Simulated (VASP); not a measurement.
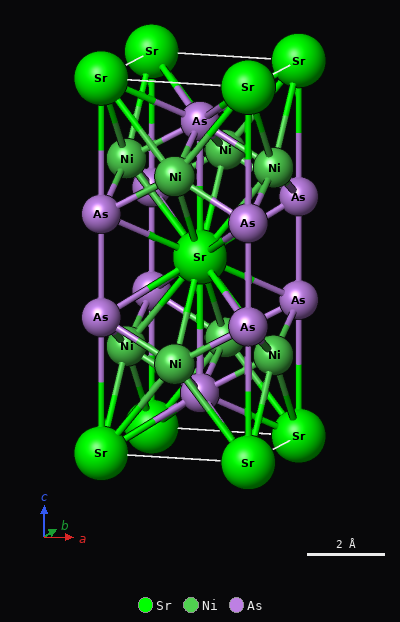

**Figure 1.** The structure as given in the input (ball-and-stick view of the cell 2 times as large as that of the calculation, set on its symmetry axes, seen slightly off an axis). An atom can appear more than once, as a periodic image.

# Geometry relaxation, with input and output: SrNi$_{2}$As$_{2}$ (part 1 of 2)

The run: geometry relaxation of SrNi$_{2}$As$_{2}$ (I4/mmm, 5 atoms in the cell). Method and program: Kohn-Sham DFT of a periodic cell, LDA, VASP PAW LDA potentials, recommended, no spin polarisation (VASP 6.6.1).

**OSZICAR**
```
N       E                     dE             d eps       ncg     rms          rms(c)
DAV:   1     0.307432364600E+03    0.30743E+03   -0.20471E+04  7824   0.203E+03
DAV:   2    -0.347791917648E+01   -0.31091E+03   -0.30539E+03  7920   0.400E+02
DAV:   3    -0.307650622206E+02   -0.27287E+02   -0.26865E+02 10240   0.132E+02
DAV:   4    -0.318657617843E+02   -0.11007E+01   -0.10981E+01 12152   0.232E+01
DAV:   5    -0.319079128287E+02   -0.42151E-01   -0.42141E-01 11824   0.364E+00    0.310E+01
DAV:   6    -0.370558029675E+02   -0.51479E+01   -0.85040E+01  9984   0.129E+02    0.255E+01
DAV:   7    -0.293218741867E+02    0.77339E+01   -0.30036E+01  9184   0.102E+02    0.926E+00
DAV:   8    -0.299129696542E+02   -0.59110E+00   -0.61539E+00 11560   0.174E+01    0.765E+00
DAV:   9    -0.295766311352E+02    0.33634E+00   -0.17104E+00 10864   0.184E+01    0.153E+00
DAV:  10    -0.295828335022E+02   -0.62024E-02   -0.84190E-02  8936   0.172E+00    0.104E+00
DAV:  11    -0.295822419660E+02    0.59154E-03   -0.62559E-03 13400   0.565E-01    0.473E-01
DAV:  12    -0.295820966536E+02    0.14531E-03   -0.57995E-04 12080   0.309E-01    0.232E-01
DAV:  13    -0.295820911253E+02    0.55283E-05   -0.21946E-04 12656   0.183E-01    0.125E-01
DAV:  14    -0.295820657200E+02    0.25405E-04   -0.35594E-05 12256   0.693E-02    0.860E-02
DAV:  15    -0.295820610358E+02    0.46842E-05   -0.85167E-06  9544   0.152E-02    0.509E-02
DAV:  16    -0.295820563669E+02    0.46689E-05   -0.75406E-06 12536   0.311E-02    0.135E-02
DAV:  17    -0.295820560730E+02    0.29385E-06   -0.14464E-06 12160   0.948E-03    0.882E-03
DAV:  18    -0.295820559357E+02    0.13734E-06   -0.15007E-07  5872   0.318E-03    0.568E-03
DAV:  19    -0.295820559005E+02    0.35183E-07   -0.17993E-07  7072   0.221E-03
   1 F= -.29582056E+02 E0= -.29581850E+02  d E =-.295821E+02
       N       E                     dE             d eps       ncg     rms          rms(c)
DAV:   1    -0.295824630750E+02   -0.40714E-03   -0.65563E-03  8192   0.101E+00    0.187E-01
DAV:   2    -0.295829485349E+02   -0.48546E-03   -0.87700E-03  9656   0.147E+00    0.246E-01
DAV:   3    -0.295820938709E+02    0.85466E-03   -0.39572E-03  9696   0.101E+00    0.422E-02
DAV:   4    -0.295820832278E+02    0.10643E-04   -0.26135E-04 10480   0.892E-02    0.458E-02
DAV:   5    -0.295820794092E+02    0.38186E-05   -0.15297E-05 11832   0.471E-02    0.335E-02
DAV:   6    -0.295820775754E+02    0.18339E-05   -0.49972E-06 12624   0.200E-02    0.128E-02
DAV:   7    -0.295820772399E+02    0.33547E-06   -0.27029E-06 12752   0.199E-02    0.249E-03
DAV:   8    -0.295820772444E+02   -0.44693E-08   -0.26675E-07  7112   0.375E-03
   2 F= -.29582077E+02 E0= -.29581870E+02  d E =-.213439E-04
       N       E                     dE             d eps       ncg     rms          rms(c)
DAV:   1    -0.295820864117E+02   -0.91718E-05   -0.13622E-04  8224   0.145E-01    0.271E-02
DAV:   2    -0.295820969740E+02   -0.10562E-04   -0.18781E-04  9744   0.215E-01    0.362E-02
DAV:   3    -0.295820786569E+02    0.18317E-04   -0.84152E-05  9712   0.148E-01    0.597E-03
DAV:   4    -0.295820784492E+02    0.20768E-06   -0.54475E-06 10448   0.127E-02    0.656E-03
DAV:   5    -0.295820783607E+02    0.88576E-07   -0.29950E-07  8400   0.701E-03
   3 F= -.29582078E+02 E0= -.29581872E+02  d E =-.224602E-04
       N       E                     dE             d eps       ncg     rms          rms(c)
DAV:   1    -0.295821003634E+02   -0.21914E-04   -0.38116E-04  8112   0.241E-01    0.461E-02
DAV:   2    -0.295821303202E+02   -0.29957E-04   -0.53616E-04  9648   0.363E-01    0.609E-02
DAV:   3    -0.295820779885E+02    0.52332E-04   -0.24133E-04  9656   0.251E-01    0.102E-02
DAV:   4    -0.295820774050E+02    0.58347E-06   -0.15790E-05 10392   0.215E-02    0.113E-02
DAV:   5    -0.295820771600E+02    0.24501E-06   -0.97729E-07 11544   0.120E-02    0.825E-03
DAV:   6    -0.295820770433E+02    0.11670E-06   -0.22220E-07  6640   0.486E-03    0.360E-03
DAV:   7    -0.295820770229E+02    0.20426E-07   -0.26951E-07  6392   0.404E-03
   4 F= -.29582077E+02 E0= -.29581871E+02  d E =-.211224E-04
```

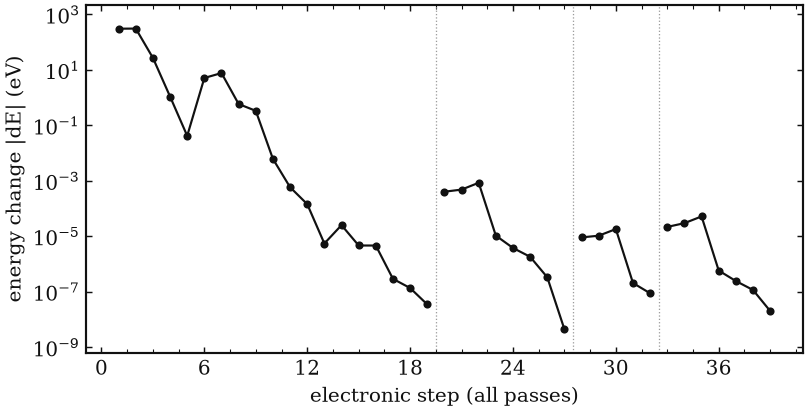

**Figure 2.** Convergence of the self-consistent field: energy change |dE| against the electronic step. Each stretch between dotted lines is the SCF of one geometry step of a relaxation. The 4 ionic steps take 5 to 19 electronic steps each. The density is held fixed in the first few steps, and dE rises again when its update begins.

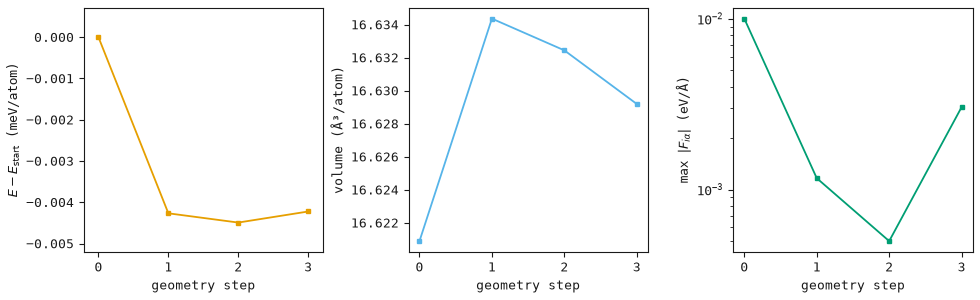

**Figure 3.** Progress of the relaxation, step by step (steps are counted from 0). The atoms keep their places relative to the cell (all moves are under 0.005 Å). Over 3 geometry steps the energy falls by next to nothing (0.0 meV per atom). The largest force component goes from 0.01 to 0.003 eV/Å.

**Parts of OUTCAR**
```
EDIFF = 1E-7
   EDIFFG = -0.005
   ENCUT = 600
   GGA = CA
   IBRION = 2
   ISIF = 3
   ISMEAR = 1
   LASPH = True
   LREAL = False
   NELM = 80
   NSW = 90
   PREC = Accurate

 ion  position               nearest neighbor table
   1  0.000  0.000  0.000-   5 3.19   5 3.19   5 3.19   4 3.19   5 3.19   4 3.19   4 3.19   4 3.19
                             2 3.23   2 3.23   3 3.23   3 3.23   2 3.23   3 3.23   2 3.23   3 3.23
   2  0.750  0.250  0.500-   4 2.33   5 2.33   4 2.33   5 2.33   3 2.88   3 2.88   3 2.88   3 2.88
                             1 3.23   1 3.23   1 3.23   1 3.23
   3  0.250  0.750  0.500-   4 2.33   5 2.33   4 2.33   5 2.33   2 2.88   2 2.88   2 2.88   2 2.88
                             1 3.23   1 3.23   1 3.23   1 3.23
   4  0.362  0.362  0.000-   2 2.33   3 2.33   3 2.33   2 2.33   5 2.76   1 3.19   1 3.19   1 3.19
                             1 3.19   1 3.62
   5  0.638  0.638  0.000-   3 2.33   2 2.33   2 2.33   3 2.33   4 2.76   1 3.19   1 3.19   1 3.19
                             1 3.19   1 3.62

  LATTYP: Found a body centered tetragonal cell.
 ALAT       =     4.0761779420
 C/A-ratio  =     2.4541148240

  Lattice vectors:

 A1 = (  -2.0380889710,   2.0380889710,   5.0017043564)
 A2 = (   2.0380889710,  -2.0380889710,   5.0017043564)
 A3 = (   2.0380889710,   2.0380889710,  -5.0017043564)

Analysis of symmetry for initial positions (statically):
=====================================================================
 Subroutine PRICEL returns:
 Original cell was already a primitive cell.

 Routine SETGRP: Setting up the symmetry group for a
 body centered tetragonal supercell.

 Subroutine GETGRP returns: Found 16 space group operations
 (whereof 16 operations were pure point group operations)
 out of a pool of 16 trial point group operations.

The static configuration has the point symmetry D_4h.

Analysis of symmetry for dynamics (positions and initial velocities):
=====================================================================
 Subroutine PRICEL returns:
 Original cell was already a primitive cell.

 Routine SETGRP: Setting up the symmetry group for a
 body centered tetragonal supercell.

 Subroutine GETGRP returns: Found 16 space group operations
 (whereof 16 operations were pure point group operations)
 out of a pool of 16 trial point group operations.

The dynamic configuration has the point symmetry D_4h.

 Subroutine INISYM returns: Found 16 space group operations
 (whereof 16 operations are pure point group operations),
 and found     1 'primitive' translations

----------------------------------------------------------------------------------------

                                     Primitive cell

  volume of cell :      83.1045

  direct lattice vectors                    reciprocal lattice vectors
    -2.038088971  2.038088971  5.001704356     0.000000000  0.245327857  0.099965924
     2.038088971 -2.038088971  5.001704356     0.245327857  0.000000000  0.099965924
     2.038088971  2.038088971 -5.001704356     0.245327857  0.245327857  0.000000000

  length of vectors
     5.772751491  5.772751491  5.772751491     0.264913087  0.264913087  0.346945983

  position of ions in fractional coordinates (direct lattice)
     0.000000000  0.000000000  0.000000000
     0.750000000  0.250000000  0.500000000
     0.250000000  0.750000000  0.500000000
     0.362276435  0.362276435  0.000000000
     0.637723565  0.637723565  0.000000000

  ion indices of the primitive-cell ions
   primitive index   ion index
                 1           1
                 2           2
                 3           3
                 4           4
                 5           5

----------------------------------------------------------------------------------------

 KPOINTS: k-points

Automatic generation of k-mesh.
 Grid dimensions read from file:
 generate k-points for:   12   12   12

 Generating k-lattice:

  Cartesian coordinates                     Fractional coordinates (reciprocal lattice)
     0.000000000  0.020443988  0.008330494     0.083333333 -0.000000000  0.000000000
     0.020443988  0.000000000  0.008330494    -0.000000000  0.083333333  0.000000000
     0.020443988  0.020443988  0.000000000     0.000000000  0.000000000  0.083333333

  Length of vectors
     0.022076091  0.022076091  0.028912165

  Shift w.r.t. Gamma in fractional coordinates (k-lattice)
     0.000000000  0.000000000  0.000000000

 Subroutine IBZKPT returns following result:
 ===========================================

 Found    163 irreducible k-points:

 Following reciprocal coordinates:
            Coordinates               Weight
  0.000000  0.000000  0.000000      1.000000
  0.083333  0.000000 -0.000000      8.000000
  0.166667  0.000000  0.000000      8.000000
  0.250000  0.000000 -0.000000      8.000000
  0.333333 -0.000000  0.000000      8.000000
  0.416667 -0.000000  0.000000      8.000000
  0.500000  0.000000 -0.000000      4.000000
  0.083333  0.083333  0.000000      8.000000
  0.166667  0.083333 -0.000000     16.000000
  0.250000  0.083333  0.000000     16.000000
  0.333333  0.083333  0.000000     16.000000
  0.416667  0.083333  0.000000     16.000000
  0.500000  0.083333  0.000000     16.000000
 -0.416667  0.083333  0.000000     16.000000
 -0.333333  0.083333  0.000000     16.000000
 -0.250000  0.083333 -0.000000     16.000000
 -0.166667  0.083333  0.000000     16.000000
 -0.083333  0.083333  0.000000      4.000000
  0.166667  0.166667  0.000000      8.000000
  0.250000  0.166667  0.000000     16.000000
  0.333333  0.166667  0.000000     16.000000
  0.416667  0.166667  0.000000     16.000000
  0.500000  0.166667 -0.000000     16.000000
 -0.416667  0.166667  0.000000     16.000000
 [... further k-points ...]
   k-points           NKPTS =    163   k-points in BZ     NKDIM =    163   number of bands    NBANDS=     24
   number of dos      NEDOS =    301   number of ions     NIONS =      5
   total plane-waves  NPLWV = 110592
   dimension x,y,z NGX =    48 NGY =   48 NGZ =   48
   dimension x,y,z NGXF=    96 NGYF=   96 NGZF=   96
   ions per type =               1   2   2
   NGX,Y,Z   is equivalent  to a cutoff of  13.82, 13.82, 13.82 a.u.
   NGXF,Y,Z  is equivalent  to a cutoff of  27.65, 27.65, 27.65 a.u.
 SYSTEM =  unknown system
   PREC   = accura    normal or accurate (medium, high low for compatibility)
   ISTART =      0    job   : 0-new  1-cont  2-samecut
   ICHARG =      2    charge: 1-file 2-atom 10-const
   ISPIN  =      1    spin polarized calculation?
   LNONCOLLINEAR =      F non collinear calculations
   LSORBIT =      F    spin-orbit coupling
   LASPH  =      T    aspherical Exc in radial PAW
   ENCUT  =  600.0 eV  44.10 Ry    6.64 a.u.  11.53 11.53 11.53*2*pi/ulx,y,z
   NELM   =     80;   NELMIN=  2; NELMDL= -5     # of ELM steps
   EDIFF  = 0.1E-06   stopping-criterion for ELM
   LREAL  =      F    real-space projection
   EDIFFG = -.5E-02   stopping-criterion for IOM
   NSW    =     90    number of steps for IOM
   IBRION =      2    ionic relax: 0-MD 1-quasi-New 2-CG
   NFREE  =      1    steps in history (QN), initial steepest desc. (CG)
   ISIF   =      3    stress and relaxation
   ISYM   =      2    0-nonsym 1-usesym 2-fastsym
   POTIM  = 0.5000    time-step for ionic-motion
   TEBEG  =    0.0;   TEEND  =   0.0 temperature during run
   PSTRESS=    0.0 pullay stress
   NELECT =      40.0000    total number of electrons
   NUPDOWN=      -1.0000    fix difference up-down
   EMIN   =  10.00;   EMAX   =-10.00  energy-range for DOS
   EFERMI =   0.00;   METHOD = LEGACY
   ISMEAR =     1;   SIGMA  =   0.10  broadening in eV -4-tet -1-fermi 0-gaus
   EFERMI_NEDOS =   21; number of points for ismear=-14 and -15
   IALGO  =     38    algorithm
   IMIX   =      4    mixing-type and parameters
     AMIX     =   0.40;   BMIX     =  1.00
     AMIX_MAG =   1.60;   BMIX_MAG =  1.00
  volume/ion in A,a.u.               =      16.62       112.16
  Fermi-wavevector in a.u.,A,eV,Ry     =   1.282981  2.424482 22.395721  1.646039
  Thomas-Fermi vector in A             =   2.415260
   LORBIT       =      0    0 simple, 1 ext, 2 COOP (PROOUT), +10 PAW based schemes
   GGA     = CA    functional components
   LHFCALC =     F    Hartree Fock is set to
   AEXX    =    0.0000 exact exchange contribution
   IVDW    =     0    specifies the selected vdW correction
   LEPSILON=     F    determine dielectric tensor
   LRPA    =     F    only Hartree local field effects (RPA)
 conjugate gradient relaxation of ions
 non-spin polarized calculation
 Methfessel and Paxton  Order N= 1 SIGMA  =   0.10
  energy-cutoff  :      600.00
  volume of cell :       83.10
 maximum number of plane-waves:      2800
 NGX is ok and might be reduce to    48
   NGX = 23   NGY = 23   NGZ = 23

--------------------------------------- Ionic step        1  -------------------------------------------

 number of electron      39.9999993 magnetization

 Free energy of the ion-electron system (eV)
  ---------------------------------------------------
  ext. energy  EPLUGINS =         0.00000000
  ---------------------------------------------------
  free energy    TOTEN  =       -29.58205590 eV

  energy without entropy =      -29.58143875  energy(sigma->0) =      -29.58185018

------------------------ aborting loop because EDIFF is reached ----------------------------------------

  FORCE on cell =-STRESS in cart. coord.  units (eV):
  Direction    XX          YY          ZZ          XY          YZ          ZX
  --------------------------------------------------------------------------------------
  -------------------------------------------------------------------------------------
  Total        0.0435749      0.0435749     -0.0031828      0.0000000      0.0000000      0.0000000
  in kB        0.8400840      0.8400840     -0.0613620      0.0000000      0.0000000      0.0000000
  external PRESSURE =       0.5396020 kB  Pullay stress =       0.0000000 kB

 VOLUME and BASIS-vectors are now :
 -----------------------------------------------------------------------------
  energy-cutoff  :      600.00
  volume of cell :       83.10
      direct lattice vectors                 reciprocal lattice vectors
    -2.038088971  2.038088971  5.001704356     0.000000000  0.245327857  0.099965924
     2.038088971 -2.038088971  5.001704356     0.245327857  0.000000000  0.099965924
     2.038088971  2.038088971 -5.001704356     0.245327857  0.245327857  0.000000000

 POSITION                                       TOTAL-FORCE (eV/Angst)
 -----------------------------------------------------------------------------------
      0.00000      0.00000      0.00000         0.000000      0.000000     -0.000000
      0.00000      2.03809      2.50085         0.000000      0.000000      0.000000
      2.03809      0.00000      2.50085         0.000000      0.000000      0.000000
      0.00000      0.00000      3.62400        -0.000000     -0.000000      0.010016
      0.00000      0.00000      6.37941         0.000000      0.000000     -0.010016
 -----------------------------------------------------------------------------------
    total drift:                                0.000000     -0.000000      0.000000
```

The LDA cell relaxation behind this (5 atoms in its input) took 12 min on 2 MPI ranks of Intel Xeon Platinum 8559C (Emerald Rapids). Command: `mpirun -np 2 vasp_std > vasp.out`. The host was shared with other jobs.
